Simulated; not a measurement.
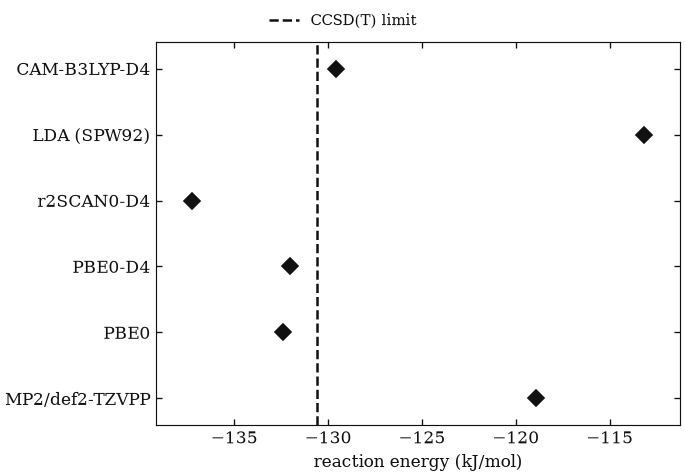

Electronic reaction energy of CH₅CdNO (C[O][Cd][NH2]) + HCl (Cl) → CH₃CdClO (C[O][Cd][Cl]) + NH₃ (N) (SMILES in brackets) at several levels (functionals in def2-TZVPP unless a basis is named), isolated molecules at PBE0-D4 triple-zeta geometries, minima by their frequencies, no zero-point or thermal terms. The line is frozen-core CCSD(T) at the basis limit (MP2 extrapolated from triple and quadruple zeta, plus CCSD(T) less MP2 in a smaller set). No dispersion term is added to PBE0. The distance of MP2/def2-TZVPP to the limit includes basis error. Core potentials past Kr. The limit lies 8.4 kJ/mol from CCSD(T)/def2-TZVPP, so the line itself is uncertain by a part of that.

What do zero-point energy and temperature add?

Zero-point change 10.3 kJ/mol; at 298.15 K and 1 bar the CCSD(T) limit plus thermal terms gives an enthalpy of reaction of −120.9 and a free energy of −120.2 kJ/mol (harmonic PBE0-D4 modes, ideal gas).

What range do the values span, the line included?

From −137.2 kJ/mol (r2SCAN0-D4) to −113.2 kJ/mol (LDA (SPW92)).

Caveats: outer-core shells are correlated without core-valence functions, which makes the correlated values less sure; one conformer of each flexible molecule.
